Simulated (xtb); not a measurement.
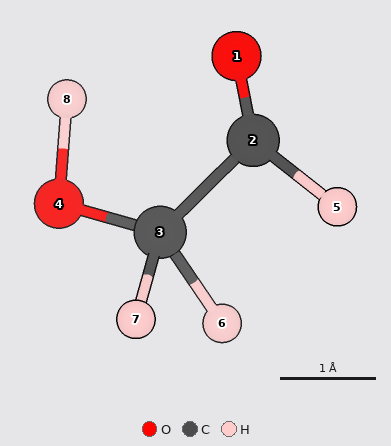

The structure as given in the input (ball-and-stick view, seen at an oblique angle; atoms are numbered from 1 in the order of the input). Bond lengths as drawn: C–C 1.43 Å, C–H 1.22 to 1.28 Å, C–O 0.90 to 1.27 Å and H–O 1.11 Å.

Geometry relaxation of C₂H₄O₂ (part 1 of 4)

The run: geometry relaxation of C₂H₄O₂, SMILES O=CCO. Method and program: GFN2-xTB (xtb 6.7.1 later snapshot).

The atoms were displaced at random from an optimised geometry.

## Input file (struc.tmol)
```
$coord
     -0.859031701732     -0.248423396343     -2.946706637913  o
      0.406820240109      0.260026314749     -1.915615372533  c
      0.256190170716      0.012339911594      0.777527813977  c
     -1.374416707702     -1.341478781349      1.883905768162  o
      2.230632717508      1.817085052395     -2.247035540270  h
      2.511464916889     -0.335823229607      1.533758414530  h
      0.604221031088      1.900837714239      2.066793462503  h
     -2.494835326992     -2.003204178410      0.250766656738  h
$end
```

Hardware: 1 thread of Arm Neoverse V2, 128 GiB of memory available, shared host.

Launched with:
```bash
xtb --opt extreme --gfn 2 -- struc.tmol > struc.out 2> xtb.err
```

## What the program printed
```
* xtb version 6.7.1
   ID    Z sym.   atoms
    1    8 o      1, 4
    2    6 c      2, 3
    3    1 h      5-8

           -------------------------------------------------
          |                Calculation Setup                |
           -------------------------------------------------

          program call               : xtb --opt extreme --gfn 2 -- struc.tmol
          coordinate file            : struc.tmol
          omp threads                :                     1

           -------------------------------------------------
          |                 G F N 2 - x T B                 |
           -------------------------------------------------

      * Hamiltonian:
        H0-scaling (s, p, d)           1.850000    2.230000    2.230000
        zeta-weighting                 0.500000
      * Dispersion:
        s8                             2.700000
        a1                             0.520000
        a2                             5.000000
        s9                             5.000000
      * Repulsion:
        kExp                           1.500000    1.000000
        rExp                           1.000000
      * Coulomb:
        alpha                          2.000000
        third order                    shell-resolved
        anisotropic                    true
        a3                             3.000000
        a5                             4.000000
        cn-shift                       1.200000
        cn-exp                         4.000000
        max-rad                        5.000000

          ...................................................
          :                      SETUP                      :
          :.................................................:
          :  # basis functions                  20          :
          :  # atomic orbitals                  20          :
          :  # shells                           12          :
          :  # electrons                        24          :
          :  max. iterations                   250          :
          :  Hamiltonian                  GFN2-xTB          :
          :  restarted?                      false          :
          :  GBSA solvation                  false          :
          :  PC potential                    false          :
          :  electronic temp.          300.0000000     K    :
          :  accuracy                    1.0000000          :
          :  -> integral cutoff          0.2500000E+02      :
          :  -> integral neglect         0.1000000E-07      :
          :  -> SCF convergence          0.1000000E-05 Eh   :
          :  -> wf. convergence          0.1000000E-03 e    :
          :  Broyden damping             0.4000000          :
          :  net charge                          0          :
          :  unpaired electrons                  0          :
          ...................................................

 iter      E             dE          RMSdq      gap      omega  full diag
   1    -14.4422617 -0.144423E+02  0.510E+00    6.99       0.0  T
   2    -14.4892337 -0.469720E-01  0.291E+00    6.34       1.0  T
   3    -14.4911997 -0.196601E-02  0.137E+00    6.06       1.0  T
   4    -14.4913351 -0.135421E-03  0.148E-01    6.04       1.0  T
   5    -14.4913802 -0.451263E-04  0.670E-02    6.08       1.0  T
   6    -14.4913816 -0.134773E-05  0.278E-02    6.08       1.3  T
   7    -14.4913820 -0.433720E-06  0.410E-03    6.08       8.6  T
   8    -14.4913820 -0.842018E-08  0.144E-03    6.08      24.6  T
   9    -14.4913820 -0.381620E-08  0.380E-04    6.08      93.0  T
  10    -14.4913820 -0.448352E-10  0.128E-04    6.08     276.3  T

   *** convergence criteria satisfied after 10 iterations ***

         #    Occupation            Energy/Eh            Energy/eV
      -------------------------------------------------------------
         1        2.0000           -0.8371150             -22.7791
       ...           ...                  ...                  ...
         6        2.0000           -0.6306643             -17.1612
         7        2.0000           -0.5705340             -15.5250
         8        2.0000           -0.5513735             -15.0036
         9        2.0000           -0.5426133             -14.7653
        10        2.0000           -0.4862707             -13.2321
        11        2.0000           -0.3985875             -10.8461
        12        2.0000           -0.3922587             -10.6739 (HOMO)
        13                         -0.1689456              -4.5972 (LUMO)
        14                         -0.0690834              -1.8799
        15                         -0.0064170              -0.1746
        16                          0.0043475               0.1183
        17                          0.0492050               1.3389
       ...                                ...                  ...
        20                          3.0017597              81.6820
      -------------------------------------------------------------
                  HL-Gap            0.2233131 Eh            6.0767 eV
             Fermi-level           -0.2806022 Eh           -7.6356 eV

 SCC (total)                   0 d,  0 h,  0 min,  0.002 sec
 SCC setup                      ...        0 min,  0.000 sec (  2.644%)
 Dispersion                     ...        0 min,  0.000 sec (  1.168%)
 classical contributions        ...        0 min,  0.000 sec (  0.197%)
 integral evaluation            ...        0 min,  0.000 sec ( 11.426%)
 iterations                     ...        0 min,  0.001 sec ( 55.272%)
 molecular gradient             ...        0 min,  0.001 sec ( 25.677%)
 printout                       ...        0 min,  0.000 sec (  3.240%)

         :::::::::::::::::::::::::::::::::::::::::::::::::::::
         ::                     SUMMARY                     ::
         :::::::::::::::::::::::::::::::::::::::::::::::::::::
         :: total energy             -14.061635201348 Eh    ::
         :: gradient norm              1.984584569521 Eh/a0 ::
         :: HOMO-LUMO gap              6.076659588341 eV    ::
         ::.................................................::
         :: SCC energy               -14.491381647758 Eh    ::
         :: -> isotropic ES            0.031799570151 Eh    ::
         :: -> anisotropic ES          0.003561327800 Eh    ::
         :: -> anisotropic XC         -0.004493806126 Eh    ::
         :: -> dispersion             -0.003294136907 Eh    ::
         :: repulsion energy           0.429746446410 Eh    ::
         :: add. restraining           0.000000000000 Eh    ::
         :: total charge              -0.000000000000 e     ::
         :::::::::::::::::::::::::::::::::::::::::::::::::::::

      -----------------------------------------------------------
     |                   =====================                   |
     |                        A N C O P T                        |
     |                   =====================                   |
     |               Approximate Normal Coordinate               |
     |                Rational Function Optimizer                |
      -----------------------------------------------------------

          ...................................................
          :                      SETUP                      :
          :.................................................:
          :   optimization level           extreme          :
          :   max. optcycles                   200          :
          :   ANC micro-cycles                  20          :
          :   degrees of freedom                18          :
          :.................................................:
          :   RF solver                   davidson          :
          :   write xtbopt.log                true          :
          :   linear?                        false          :
          :   energy convergence         0.5000000E-07 Eh   :
          :   grad. convergence          0.5000000E-04 Eh/α :
          :   maximum RF displ.          1.0000000          :
          :   Hlow (freq-cutoff)         0.1000000E-01      :
          :   Hmax (freq-cutoff)         5.0000000          :
          :   S6 in model hess.         20.0000000          :
          ...................................................

generating ANC from exact Hessian ...
Using Lindh-Hessian (1995)
 Shifting diagonal of input Hessian by    0.0000000000000000
 Lowest  eigenvalues of input Hessian
    0.000000    0.000000    0.000000    0.000000    0.000000    0.000000
    0.010077    0.023570    0.035421    0.043486    0.047493    0.060948
    0.117327    0.136323    0.194700    0.297772    0.305182    0.361825
 Highest eigenvalues
    0.633517    0.857768    1.212027    1.397314    2.180535    3.817594

........................................................................
.............................. CYCLE    1 ..............................
........................................................................

 iter      E             dE          RMSdq      gap      omega  full diag
   1    -14.4913820 -0.144914E+02  0.333E-05    6.08       0.0  T
   2    -14.4913820 -0.705214E-12  0.213E-05    6.08    1660.4  T
   3    -14.4913820 -0.236255E-12  0.635E-06    6.08    5571.9  T
     SCC iter.                  ...        0 min,  0.000 sec
     gradient                   ...        0 min,  0.001 sec
 * total energy  :   -14.0616352 Eh     change       -0.6948930E-10 Eh
   gradient norm :     1.9845890 Eh/α   predicted     0.0000000E+00 (-100.00%)
   displ. norm   :     0.4696273 α      lambda       -0.8942127E+00
   maximum displ.:     0.4096418 α      in ANC's #18, #15, #16, ...

........................................................................
.............................. CYCLE    2 ..............................
........................................................................

 iter      E             dE          RMSdq      gap      omega  full diag
   1    -14.4171870 -0.144172E+02  0.257E+00    2.65       0.0  T
   2    -14.4767848 -0.595978E-01  0.139E+00    3.95       1.0  T
   3    -14.4816163 -0.483146E-02  0.798E-01    3.78       1.0  T
   4    -14.4816189 -0.261961E-05  0.403E-01    3.77       1.0  T
   5    -14.4817471 -0.128250E-03  0.108E-01    3.68       1.0  T
   6    -14.4817766 -0.294189E-04  0.304E-02    3.70       1.2  T
   7    -14.4817773 -0.724100E-06  0.945E-03    3.71       3.7  T
   8    -14.4817773 -0.533658E-07  0.315E-03    3.71      11.2  T
   9    -14.4817773 -0.130746E-07  0.696E-04    3.71      50.8  T
  10    -14.4817773 -0.219937E-08  0.785E-05    3.71     450.5  T
     SCC iter.                  ...        0 min,  0.001 sec
     gradient                   ...        0 min,  0.000 sec
 * total energy  :   -14.3751072 Eh     change       -0.3134720E+00 Eh
   gradient norm :     0.1810716 Eh/α   predicted    -0.5457156E+00 (  74.09%)
   displ. norm   :     0.4803456 α      lambda       -0.4605783E-01
   maximum displ.:     0.3357411 α      in ANC's #4, #6, #5, ...

........................................................................
.............................. CYCLE    3 ..............................
........................................................................

 iter      E             dE          RMSdq      gap      omega  full diag
   1    -14.5133958 -0.145134E+02  0.903E-01    3.87       0.0  T
   2    -14.5138343 -0.438443E-03  0.526E-01    3.86       1.0  T
   3    -14.5138473 -0.130577E-04  0.122E-01    3.85       1.0  T
   4    -14.5138690 -0.216765E-04  0.319E-02    3.85       1.1  T
   5    -14.5138707 -0.171269E-05  0.140E-02    3.85       2.5  T
   6    -14.5138711 -0.418327E-06  0.695E-03    3.86       5.1  T
   7    -14.5138712 -0.410648E-07  0.163E-03    3.86      21.7  T
   8    -14.5138712 -0.176428E-08  0.355E-04    3.86      99.6  T
   9    -14.5138712 -0.144800E-09  0.103E-04    3.86     344.7  T
     SCC iter.                  ...        0 min,  0.001 sec
     gradient                   ...        0 min,  0.000 sec
 * total energy  :   -14.4044869 Eh     change       -0.2937968E-01 Eh
   gradient norm :     0.1029045 Eh/α   predicted    -0.2834243E-01 (  -3.53%)
   displ. norm   :     0.3068914 α      lambda       -0.1906916E-01
   maximum displ.:     0.1406323 α      in ANC's #3, #15, #12, ...

........................................................................
.............................. CYCLE    4 ..............................
........................................................................

 iter      E             dE          RMSdq      gap      omega  full diag
   1    -14.5461460 -0.145461E+02  0.600E-01    3.84       0.0  T
   2    -14.5467134 -0.567418E-03  0.344E-01    3.81       1.0  T
   3    -14.5467431 -0.296438E-04  0.152E-01    3.80       1.0  T
   4    -14.5467525 -0.943518E-05  0.291E-02    3.80       1.2  T
   5    -14.5467536 -0.107494E-05  0.127E-02    3.80       2.8  T
   6    -14.5467542 -0.614609E-06  0.501E-03    3.80       7.1  T
   7    -14.5467542 -0.123176E-07  0.137E-03    3.80      25.8  T
   8    -14.5467542 -0.163064E-08  0.262E-04    3.80     134.9  T
   9    -14.5467542 -0.343956E-10  0.964E-05    3.80     366.6  T
     SCC iter.                  ...        0 min,  0.001 sec
     gradient                   ...        0 min,  0.000 sec
 * total energy  :   -14.4089174 Eh     change       -0.4430479E-02 Eh
   gradient norm :     0.0786559 Eh/α   predicted    -0.1043257E-01 ( 135.47%)
   displ. norm   :     0.1671418 α      lambda       -0.7597257E-02
   maximum displ.:     0.1137917 α      in ANC's #4, #12, #10, ...

........................................................................
.............................. CYCLE    5 ..............................
........................................................................

 iter      E             dE          RMSdq      gap      omega  full diag
   1    -14.5322982 -0.145323E+02  0.261E-01    3.84       0.0  T
   2    -14.5323377 -0.394533E-04  0.154E-01    3.82       1.0  T
   3    -14.5323416 -0.394671E-05  0.383E-02    3.82       1.0  T
   4    -14.5323426 -0.995822E-06  0.969E-03    3.83       3.7  T
   5    -14.5323428 -0.176337E-06  0.382E-03    3.82       9.3  T
   6    -14.5323428 -0.689380E-08  0.110E-03    3.82      32.2  T
   7    -14.5323428 -0.820885E-09  0.272E-04    3.82     130.2  T
   8    -14.5323428 -0.202526E-09  0.162E-04    3.82     218.6  T
     SCC iter.                  ...        0 min,  0.001 sec
     gradient                   ...        0 min,  0.000 sec
 * total energy  :   -14.4122572 Eh     change       -0.3339887E-02 Eh
   gradient norm :     0.0269223 Eh/α   predicted    -0.3904746E-02 (  16.91%)
   displ. norm   :     0.1147282 α      lambda       -0.5375393E-03
   maximum displ.:     0.1021498 α      in ANC's #1, #6, #4, ...
```

Timing: the xtb run behind this (8 atoms in its input) took 0.05 s (wall time) on one thread of Arm Neoverse V2. The machine was shared with other jobs, which can slow a run.
